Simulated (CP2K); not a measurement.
# B2NH5 (SMILES BNB) at revPBE-D3(BJ)/TZV2P-MOLOPT-PBE-GTH (core potential)

What is the energy change on altering one bond length of B2NH5 at revPBE-D3(BJ)/TZV2P-MOLOPT-PBE-GTH (core potential)? 

The results are computed with CP2K 2026.2.

### Step 1. The structure to begin with

B2NH5: 8 atoms, total charge 0, spin state singlet. SMILES: `BNB`. The shape is that of a PBE0-D4/def2-TZVP optimisation.

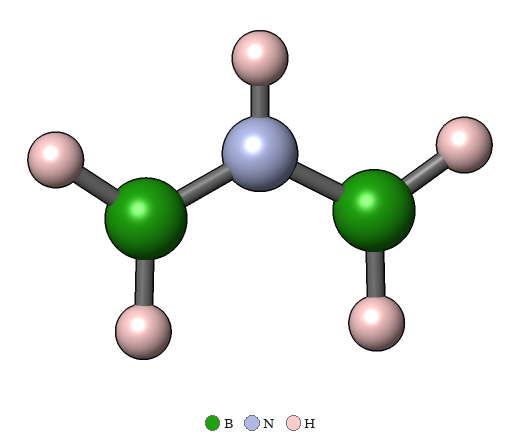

The structure, seen from a chosen angle (boron green, nitrogen light blue, hydrogen pink).

### Step 2. The energy at revPBE-D3(BJ)/TZV2P-MOLOPT-PBE-GTH (core potential)

qs.inp

```
&GLOBAL
  PROJECT qs
  RUN_TYPE ENERGY
  PRINT_LEVEL MEDIUM
&END

&FORCE_EVAL
  METHOD Quickstep
  &DFT
    BASIS_SET_FILE_NAME BASIS_MOLOPT_UZH
    POTENTIAL_FILE_NAME POTENTIAL_UZH
    CHARGE 0
    MULTIPLICITY 1
    &QS
      METHOD GPW
      EPS_DEFAULT 1.0E-10
    &END
    &MGRID
      CUTOFF 400
      REL_CUTOFF 50
      NGRIDS 4
    &END
    &POISSON
      PERIODIC NONE
      POISSON_SOLVER MULTIPOLE
    &END
    &SCF
      SCF_GUESS ATOMIC
      EPS_SCF 1.0E-06
      MAX_SCF 80
      ADDED_MOS 3
      &DIAGONALIZATION
        ALGORITHM STANDARD
      &END
      &MIXING
        METHOD BROYDEN_MIXING
        ALPHA 0.3
        NBUFFER 8
      &END
    &END
    &XC
      &XC_FUNCTIONAL
        &PBE
          PARAMETRIZATION REVPBE
        &END
      &END
      &VDW_POTENTIAL
        POTENTIAL_TYPE PAIR_POTENTIAL
        &PAIR_POTENTIAL
          TYPE DFTD3(BJ)
          PARAMETER_FILE_NAME dftd3.dat
          REFERENCE_FUNCTIONAL revPBE
          R_CUTOFF 15
        &END
      &END
    &END
    &PRINT
      &MOMENTS
        PERIODIC F
        REFERENCE COM
        MAX_MOMENT 1
      &END
      &MO ON
        ENERGIES T
        OCCUPATION_NUMBERS T
        NDIGITS 6
        &EACH
          QS_SCF 0
        &END
        ADD_LAST NUMERIC
      &END
      &HIRSHFELD OFF
      &END
    &END
  &END
  &SUBSYS
    &CELL
      ABC [angstrom] 10.1 10.7 9.4
      PERIODIC NONE
    &END
    &COORD
      B     -0.828200     0.654900    -0.693300
      N      0.260000     0.377700     0.170800
      B      0.695200    -0.910900     0.567700
      H     -1.449400    -0.261400    -1.140100
      H     -1.097800     1.791200    -0.954100
      H      0.771000     1.169500     0.536500
      H      1.631600    -1.014200     1.305600
      H      0.109700    -1.864100     0.150900
    &END
    &TOPOLOGY
      &CENTER_COORDINATES
      &END
    &END
    &KIND B
      BASIS_SET TZV2P-MOLOPT-PBE-GTH-q3
      POTENTIAL GTH-PBE-q3
    &END
    &KIND N
      BASIS_SET TZV2P-MOLOPT-PBE-GTH-q5
      POTENTIAL GTH-PBE-q5
    &END
    &KIND H
      BASIS_SET TZV2P-MOLOPT-PBE-GTH-q1
      POTENTIAL GTH-PBE-q1
    &END
  &END
&END
```

The run is started by

```sh
$ OMP_NUM_THREADS=1 cp2k.psmp -i qs.inp -o qs.out
```

The log of the run:

```text
CP2K| version string:                                       CP2K version 2026.2
[...]
 GLOBAL| Method name                                                        CP2K
[...]
 GLOBAL| Run type                                                         ENERGY
[...]
 DFT| Spin restricted Kohn-Sham (RKS) calculation                            RKS
 DFT| Multiplicity                                                             1
[...]
 DFT| Charge                                                                   0
[...]
 FUNCTIONAL| PBE:
[...]
 QS| Method:                                                                 GPW
[...]
 QS| Density cutoff [a.u.]:                                                200.0
[...]
 QS| Relative density cutoff [a.u.]:                                        25.0
[...]
                             - Atoms:                                          8
[...]
                             - Spherical basis functions:                    157
[...]
 Number of electrons:                                                         16
[...]
     1 NoMix/Diag. 0.30E+00    1.3     1.05250796       -18.0876863246 -1.81E+01
[...]
    26 Broy./Diag. 0.30E+00    1.7     0.00000005       -18.6398597972  2.64E-07
  *** SCF run converged in    26 steps ***
[...]
  Overlap energy of the core charge distribution:               0.00000776505308
  Self energy of the core charge distribution:                -43.98783231402358
  Core Hamiltonian energy:                                     13.94165219000133
  Hartree energy:                                              17.90965431231794
  Exchange-correlation energy:                                 -6.49289794234613
  Dispersion energy:                                           -0.01044380822440
  Total energy:                                               -18.63985979722176
[...]
                     Mulliken Population Analysis
 #  Atom  Element  Kind  Atomic population                           Net charge
       1     B        1          2.636870                              0.363130
       2     N        2          5.487491                             -0.487491
       3     B        1          2.636622                              0.363378
       4     H        3          1.046779                             -0.046779
       5     H        3          1.028436                             -0.028436
       6     H        3          1.088282                             -0.088282
       7     H        3          1.028389                             -0.028389
       8     H        3          1.047131                             -0.047131
 # Total charge                             16.000000                  0.000000
[...]
  Dipole moment [Debye]
    X=  0.6386491E+00 Y=  0.9916660E+00 Z=  0.4587984E+00  Total=      1.2656106
 ENERGY| Total FORCE_EVAL ( QS ) energy [hartree]            -18.639859797221760
[...]
```

Wall time 43 s (1 thread of Arm Neoverse V1, shared host); peak memory 1.5 GiB.

### Step 3. The distorted shape

gas.inp

```
&GLOBAL
   PROJECT gas
   RUN_TYPE ENERGY
   PRINT_LEVEL MEDIUM
&END GLOBAL

&FORCE_EVAL
   METHOD QS
   &DFT
      BASIS_SET_FILE_NAME BASIS_MOLOPT_UZH
      POTENTIAL_FILE_NAME POTENTIAL_UZH
      # Quickstep
      &QS
         METHOD GPW
         EPS_DEFAULT 1.0E-10
      &END QS
      # plane-wave cutoff in Ry
      &MGRID
         CUTOFF 400
         REL_CUTOFF 50
         NGRIDS 4
      &END MGRID
      # no periodic images
      &POISSON
         PERIODIC NONE
         POISSON_SOLVER MULTIPOLE
      &END POISSON
      # SCF settings
      &SCF
         SCF_GUESS ATOMIC
         EPS_SCF 1.0E-06
         MAX_SCF 150
         ADDED_MOS 3
         &DIAGONALIZATION
            ALGORITHM STANDARD
         &END DIAGONALIZATION
         &MIXING
            METHOD BROYDEN_MIXING
            ALPHA 0.3
            NBUFFER 8
         &END MIXING
      &END SCF
      # exchange and correlation
      &XC
         &XC_FUNCTIONAL
            &PBE
               PARAMETRIZATION REVPBE
            &END PBE
         &END XC_FUNCTIONAL
         &VDW_POTENTIAL
            POTENTIAL_TYPE PAIR_POTENTIAL
            &PAIR_POTENTIAL
               TYPE DFTD3(BJ)
               PARAMETER_FILE_NAME dftd3.dat
               REFERENCE_FUNCTIONAL revPBE
               R_CUTOFF 15
            &END PAIR_POTENTIAL
         &END VDW_POTENTIAL
      &END XC
      &PRINT
         &MOMENTS
            PERIODIC F
            REFERENCE COM
            MAX_MOMENT 1
         &END MOMENTS
         &MO ON
            ENERGIES T
            OCCUPATION_NUMBERS T
            NDIGITS 6
            &EACH
               QS_SCF 0
            &END EACH
            ADD_LAST NUMERIC
         &END MO
         &HIRSHFELD OFF
         &END HIRSHFELD
      &END PRINT
   &END DFT
   # structure
   &SUBSYS
      &CELL
         ABC 10.1 11 9.4
         PERIODIC NONE
      &END CELL
      &COORD
         B     -0.747319     0.314005    -0.615059
         N      0.340881     0.036805     0.249041
         B      0.776081    -1.251795     0.645941
         H     -1.368519    -0.602295    -1.061859
         H     -1.097800     1.791200    -0.954100
         H      0.851881     0.828605     0.614741
         H      1.712481    -1.355095     1.383841
         H      0.190581    -2.204995     0.229141
      &END COORD
      &TOPOLOGY
         &CENTER_COORDINATES
         &END CENTER_COORDINATES
      &END TOPOLOGY
      &KIND B
         BASIS_SET TZV2P-MOLOPT-PBE-GTH-q3
         POTENTIAL GTH-PBE-q3
      &END KIND
      &KIND N
         BASIS_SET TZV2P-MOLOPT-PBE-GTH-q5
         POTENTIAL GTH-PBE-q5
      &END KIND
      &KIND H
         BASIS_SET TZV2P-MOLOPT-PBE-GTH-q1
         POTENTIAL GTH-PBE-q1
      &END KIND
   &END SUBSYS
&END FORCE_EVAL
```

The run is started by

```sh
$ OMP_NUM_THREADS=1 cp2k.psmp gas.inp > gas.out
```

The log of the run, shortened:

```text
CP2K| version string:                                       CP2K version 2026.2
[...]
 GLOBAL| Method name                                                        CP2K
[...]
 GLOBAL| Run type                                                         ENERGY
[...]
 DFT| Spin restricted Kohn-Sham (RKS) calculation                            RKS
 DFT| Multiplicity                                                             1
[...]
 DFT| Charge                                                                   0
[...]
 FUNCTIONAL| PBE:
[...]
 QS| Method:                                                                 GPW
[...]
 QS| Density cutoff [a.u.]:                                                200.0
[...]
 QS| Relative density cutoff [a.u.]:                                        25.0
[...]
                             - Atoms:                                          8
[...]
                             - Spherical basis functions:                    157
[...]
 Number of electrons:                                                         16
[...]
     1 NoMix/Diag. 0.30E+00    1.3     1.10885323       -18.0655168633 -1.81E+01
[...]
    23 Broy./Diag. 0.30E+00    1.6     0.00000088       -18.6101041554  1.09E-06
  *** SCF run converged in    23 steps ***
[...]
  Overlap energy of the core charge distribution:               0.00000624322511
  Self energy of the core charge distribution:                -43.98783231402358
  Core Hamiltonian energy:                                     13.74285813120662
  Hartree energy:                                              18.06050324648704
  Exchange-correlation energy:                                 -6.41392349896450
  Dispersion energy:                                           -0.01171596337853
  Total energy:                                               -18.61010415544783
[...]
                     Mulliken Population Analysis
 #  Atom  Element  Kind  Atomic population                           Net charge
       1     B        1          2.684197                              0.315803
       2     N        2          5.477310                             -0.477310
       3     B        1          2.630455                              0.369545
[...]
  Dipole moment [Debye]
    X=  0.8585748E+00 Y=  0.3940119E+00 Z=  0.6582063E+00  Total=      1.1513608
 ENERGY| Total FORCE_EVAL ( QS ) energy [hartree]            -18.610104155447832
[...]
```

Run time: 38 s. Hardware: 1 thread of Arm Neoverse V1, shared host; peak memory 1.5 GiB.

### Step 4. What came out

Level: revPBE-D3(BJ)/TZV2P-MOLOPT-PBE-GTH (core potential).

| quantity | value |
| --- | --- |
| first shape: total energy | -18.63986 Eh |
| first shape: dipole moment | 1.27 D |
| first shape: HOMO energy | -7.73 eV |
| first shape: LUMO energy | -2.17 eV |
| first shape: HOMO–LUMO gap | 5.56 eV |
| first shape: dispersion energy | -27.42 kJ/mol |
| distorted shape: total energy | -18.61010 Eh |
| distorted shape: dipole moment | 1.15 D |
| distorted shape: HOMO energy | -7.22 eV |
| distorted shape: LUMO energy | -2.33 eV |
| distorted shape: HOMO–LUMO gap | 4.90 eV |
| distorted shape: dispersion energy | -30.76 kJ/mol |
| energy change with the B1–H5 bond stretched from 1.197 to 1.556 Å | 0.810 eV |

With the B1–H5 bond stretched from 1.197 to 1.556 Å the energy rises by 0.81 eV (18.7 kcal/mol). The first shape isn't relaxed at this level, so the change isn't measured from a minimum.
